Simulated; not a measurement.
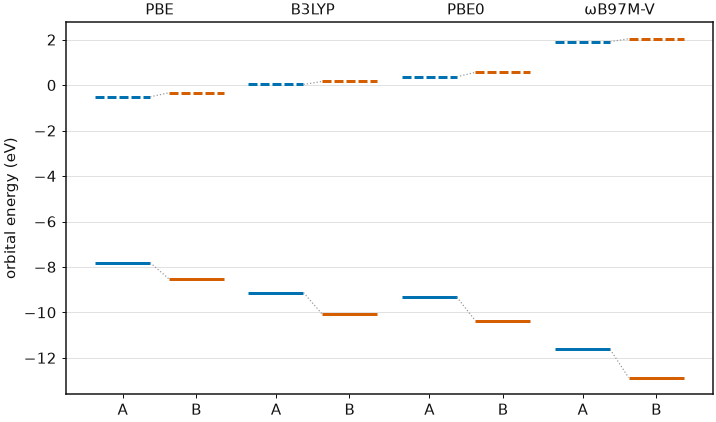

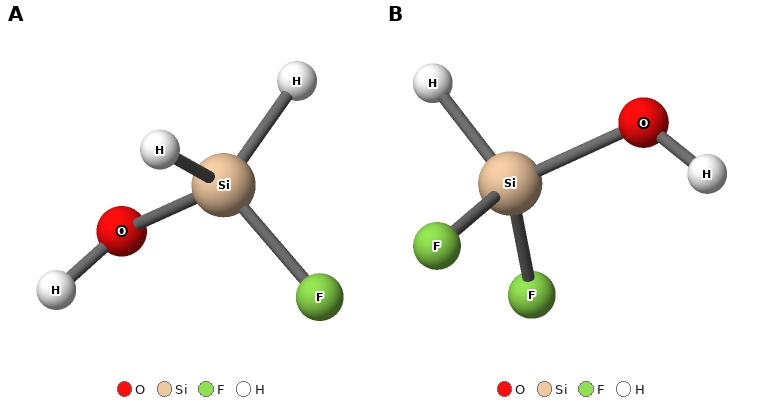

One change: A, SiH₃OF (SMILES O[SiH2]F), becomes B, SiH₂OF₂ (SMILES O[SiH](F)F). H on Si is replaced by F. HOMO (solid) and LUMO (dashed) computed in def2-TZVPP at PBE0-D4/def2-TZVP geometries, both minima by their frequencies, gas phase. Empty levels above zero depend strongly on the basis.

What does the change do to HOMO and LUMO?

Answer. PBE: the HOMO falls by 0.70 eV, the LUMO rises by 0.17 eV, and the separation goes from 7.30 to 8.17 eV. B3LYP: the HOMO falls by 0.93 eV, the LUMO rises by 0.13 eV, and the separation goes from 9.16 to 10.22 eV. PBE0: the HOMO falls by 1.03 eV, the LUMO rises by 0.20 eV, and the separation goes from 9.69 to 10.92 eV. ωB97M-V: the HOMO falls by 1.24 eV, the LUMO rises by 0.13 eV, and the separation goes from 13.54 to 14.91 eV.

Do the functionals agree on the effect?

Answer. They agree on the direction for both levels; the HOMO shift lies between −1.24 and −0.70 eV and the LUMO shift between 0.13 and 0.20 eV, while the separations themselves differ by up to 6.7 eV between functionals.
